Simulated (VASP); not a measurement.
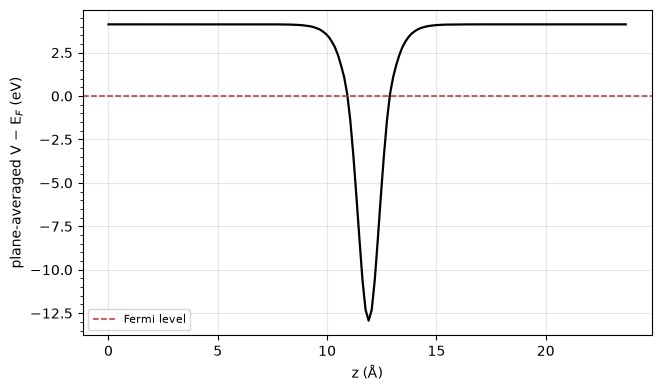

Figure 1: LiTi. Plane average of the electrostatic potential energy of an electron across the slab.

All numbers below come from Kohn-Sham DFT of a periodic cell, PBE, VASP PAW PBE potentials, recommended in VASP.

In a PAW calculation such maps are meaningful between the atoms, not at the nuclei.

```xyz
2
Lattice="3.6390 0.0000 0.0000 0.0000 3.6390 0.0000 0.0000 0.0000 23.8000" Properties=species:S:1:pos:R:3 pbc="T T T"
Li    0.0000    0.0000    7.0001
Ti    1.8195    1.8195    7.0001
```

How far above the Fermi level of the calculation is the vacuum level?

Answer. 4.1 eV.

What are the slab's thickness and the vacuum gap?

Answer. The outermost nuclei are 0.0 Å apart, in 1 atomic plane; the rest of the cell's height, 23.8 Å, is vacuum.

Cost: the VASP run behind this needed 39 s of wall time on one MPI rank of Intel Xeon 6975P-C (Granite Rapids). The command was `mpirun -np 1 vasp_std > vasp.out`. The host was shared with other jobs, which can slow a run.
